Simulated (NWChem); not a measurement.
**GeH4S: energy and gradient calculation (part 1 of 2)**

System: GeH4S (Ge(SH)H3), SMILES [H][Ge]([H])([H])[SH].
Method: HF/def2-SVP, RHF (NWChem 7.3.0).

The geometry comes from this level: GFN2-xTB.

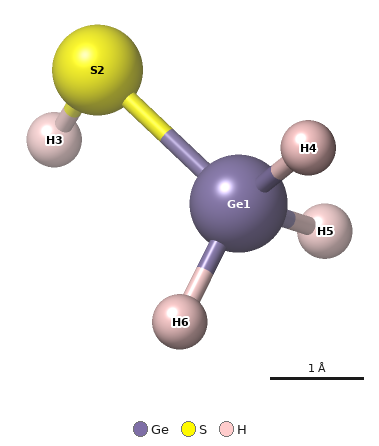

Figure 1. The structure (ball-and-stick view, seen at a tilt; atoms are numbered from 1 in the order of the input). Sticks mark near contacts. Bond lengths as drawn: Ge–H 1.49 to 1.50 Å, Ge–S 2.19 Å and H–S 1.33 Å.

The input:
```
start geh4s
memory total 2200 mb
geometry units angstroms noautosym nocenter noautoz
   Ge    0.201110   -0.010780   -0.503070
   S     0.260440    0.021500    1.690160
   H    -1.059390    0.053950    1.826060
   H     1.614000   -0.023310   -0.982370
   H    -0.508420    1.199120   -1.038330
   H    -0.507750   -1.240490   -0.992450
end
basis spherical bse
   * library def2-SVP
end
scf
   thresh 1e-08
   maxiter 80
end
task scf gradient
```

Machine: 1 thread of AMD EPYC (Zen 5), 16 GiB of memory available, shared host.

Launch command:
```bash
nwchem geh4s.nw > geh4s.out
```

The program's output:
```
Northwest Computational Chemistry Package (NWChem) 7.3.0
             --------------------------------------------------------

           Job information
           ---------------

    nwchem branch   = 7.3.0
    use scalapack   = T
    input           = geh4s.nw
    prefix          = geh4s.
    data base       = ./geh4s.db
    status          = startup
    nproc           =        1

           Memory information
           ------------------

    heap     =     72089596 doubles =      550.0 Mbytes
    stack    =     72089601 doubles =      550.0 Mbytes
    global   =    144179200 doubles =     1100.0 Mbytes (distinct from heap & stack)
    total    =    288358397 doubles =     2200.0 Mbytes
    verify   = yes
    hardfail = no

           Directory information
           ---------------------

  0 permanent = .
  0 scratch   = .

                                NWChem Input Module
                                -------------------

 Scaling coordinates for geometry "geometry" by  1.889725989
 (inverse scale =  0.529177249)

                             Geometry "geometry" -> ""
                             -------------------------

 Output coordinates in angstroms (scale by  1.889725989 to convert to a.u.)

  No.       Tag          Charge          X              Y              Z
 ---- ---------------- ---------- -------------- -------------- --------------
    1 Ge                  32.0000     0.20111000    -0.01078000    -0.50307000
    2 S                   16.0000     0.26044000     0.02150000     1.69016000
    3 H                    1.0000    -1.05939000     0.05395000     1.82606000
    4 H                    1.0000     1.61400000    -0.02331000    -0.98237000
    5 H                    1.0000    -0.50842000     1.19912000    -1.03833000
    6 H                    1.0000    -0.50775000    -1.24049000    -0.99245000

      Atomic Mass
      -----------

      Ge                73.921900
      S                 31.972070
      H                  1.007825

 Effective nuclear repulsion energy (a.u.)     179.6263164571

            Nuclear Dipole moment (a.u.)
            ----------------------------
        X                 Y               Z
 ---------------- ---------------- ----------------
    19.1637112502    -0.0220908968    18.4384911076

            XYZ format geometry
            -------------------
     6
 geometry
 Ge                    0.20111000    -0.01078000    -0.50307000
 S                     0.26044000     0.02150000     1.69016000
 H                    -1.05939000     0.05395000     1.82606000
 H                     1.61400000    -0.02331000    -0.98237000
 H                    -0.50842000     1.19912000    -1.03833000
 H                    -0.50775000    -1.24049000    -0.99245000

 ==============================================================================
                                internuclear distances
 ------------------------------------------------------------------------------
       center one      |      center two      | atomic units |  angstroms
 ------------------------------------------------------------------------------
    2 S                |   1 Ge               |     4.14657  |     2.19427
    3 H                |   2 S                |     2.50805  |     1.32720
    4 H                |   1 Ge               |     2.81952  |     1.49203
    5 H                |   1 Ge               |     2.83698  |     1.50126
    6 H                |   1 Ge               |     2.83721  |     1.50139
 ------------------------------------------------------------------------------
                         number of included internuclear distances:          5
 ==============================================================================

 ==============================================================================
                                 internuclear angles
 ------------------------------------------------------------------------------
        center 1       |       center 2       |       center 3       |  degrees
 ------------------------------------------------------------------------------
    2 S                |   1 Ge               |   4 H                |   107.19
    2 S                |   1 Ge               |   5 H                |   110.93
    2 S                |   1 Ge               |   6 H                |   110.52
    4 H                |   1 Ge               |   5 H                |   109.86
    4 H                |   1 Ge               |   6 H                |   109.60
    5 H                |   1 Ge               |   6 H                |   108.71
    1 Ge               |   2 S                |   3 H                |    94.35
 ------------------------------------------------------------------------------
                            number of included internuclear angles:          7
 ==============================================================================

 Summary of "ao basis" -> "" (spherical)
 ------------------------------------------------------------------------------
       Tag                 Description            Shells   Functions and Types
 ---------------- ------------------------------  ------  ---------------------
 *                          def2-SVP                  on all atoms

                      Basis "ao basis" -> "ao basis" (spherical)
                      -----
  [basis functions not shown]

 Summary of "ao basis" -> "ao basis" (spherical)
 ------------------------------------------------------------------------------
       Tag                 Description            Shells   Functions and Types
 ---------------- ------------------------------  ------  ---------------------
 Ge                         def2-SVP                12       32   5s4p3d
 S                          def2-SVP                 8       18   4s3p1d
 H                          def2-SVP                 3        5   2s1p

                                 NWChem SCF Module
                                 -----------------

  ao basis        = "ao basis"
  functions       =    70
  atoms           =     6
  closed shells   =    26
  open shells     =     0
  charge          =   0.00
  wavefunction    = RHF
  input vectors   = atomic
  output vectors  = ./geh4s.movecs
  use symmetry    = F
  symmetry adapt  = F

 Summary of "ao basis" -> "ao basis" (spherical)
 ------------------------------------------------------------------------------
       Tag                 Description            Shells   Functions and Types
 ---------------- ------------------------------  ------  ---------------------
 Ge                         def2-SVP                12       32   5s4p3d
 S                          def2-SVP                 8       18   4s3p1d
 H                          def2-SVP                 3        5   2s1p

 Forming initial guess at       0.0s

      Superposition of Atomic Density Guess
      -------------------------------------

 Sum of atomic energies:       -2474.38792485

      Non-variational initial energy
      ------------------------------

 Total energy =   -2475.033907
 1-e energy   =   -3803.965373
 2-e energy   =    1149.305150
 HOMO         =      -0.304395
 LUMO         =       0.068425

 Starting SCF solution at       0.2s

 ----------------------------------------------
         Quadratically convergent ROHF

 Convergence threshold     :          1.000E-08
 Maximum no. of iterations :           80
 Final Fock-matrix accuracy:          1.000E-10
 ----------------------------------------------

              iter       energy          gnorm     gmax       time
             ----- ------------------- --------- --------- --------
                 1    -2474.8211520961  5.13D-01  1.37D-01      0.5
                 2    -2474.8464144960  2.16D-01  4.99D-02      0.7
                 3    -2474.8495766613  1.56D-02  6.13D-03      1.5
                 4    -2474.8496091602  2.03D-04  5.35D-05      2.4
                 5    -2474.8496091669  1.17D-08  2.59D-09      4.4
                 6    -2474.8496091669  3.39D-10  1.10D-10      5.3

       Final RHF  results
       ------------------

         Total SCF energy =  -2474.849609166862
      One-electron energy =  -3805.196860475542
      Two-electron energy =   1150.720934851628
 Nuclear repulsion energy =    179.626316457052

        Time for solution =      5.1s

             Final eigenvalues
             -----------------

              1
    1 -405.2130
    2  -91.9131
    3  -52.1414
    4  -46.2428
    5  -46.2422
    6  -46.2421
    7   -8.9500
    8   -7.1993
    9   -6.6376
   10   -6.6367
   11   -6.6344
   12   -5.1787
   13   -5.1767
   14   -5.1763
   15   -1.6529
   16   -1.6516
   17   -1.6514
   18   -1.6469
   19   -1.6467
   20   -0.9675
   21   -0.7313
   22   -0.5534
   23   -0.4970
   24   -0.4834
   25   -0.4390
   26   -0.3722
   27    0.1387
   28    0.1716
   29    0.1828
   30    0.1890
   31    0.2189
   32    0.3279
   33    0.4195
   34    0.4284
   35    0.4448
   36    0.4833

                       ROHF Final Molecular Orbital Analysis
                       -------------------------------------

 Vector   17  Occ=2.000000D+00  E=-1.651368D+00
              MO Center=  2.0D-01, -1.1D-02, -5.0D-01, r^2= 1.9D-01
   Bfn.  Coefficient  Atom+Function         Bfn.  Coefficient  Atom+Function
  ----- ------------  ---------------      ----- ------------  ---------------
    21      0.682188  1 Ge d  1              22      0.474456  1 Ge d  2
    26      0.227309  1 Ge d  1              27      0.158371  1 Ge d  2

 Vector   18  Occ=2.000000D+00  E=-1.646882D+00
              MO Center=  2.0D-01, -1.1D-02, -5.0D-01, r^2= 1.9D-01
   Bfn.  Coefficient  Atom+Function         Bfn.  Coefficient  Atom+Function
  ----- ------------  ---------------      ----- ------------  ---------------
    18      0.710177  1 Ge d -2              19     -0.456421  1 Ge d -1
    23      0.235842  1 Ge d -2              24     -0.151081  1 Ge d -1

 Vector   19  Occ=2.000000D+00  E=-1.646654D+00
              MO Center=  2.0D-01, -1.1D-02, -5.0D-01, r^2= 1.9D-01
   Bfn.  Coefficient  Atom+Function         Bfn.  Coefficient  Atom+Function
  ----- ------------  ---------------      ----- ------------  ---------------
    22      0.689962  1 Ge d  2              21     -0.486007  1 Ge d  1
    27      0.229112  1 Ge d  2              26     -0.161087  1 Ge d  1
```

Time and hardware: the NWChem run behind this (6 atoms in its input) needed 7.2 s of wall time on one thread of AMD EPYC 9R45 (Zen 5). The machine was shared, so the time is rough.
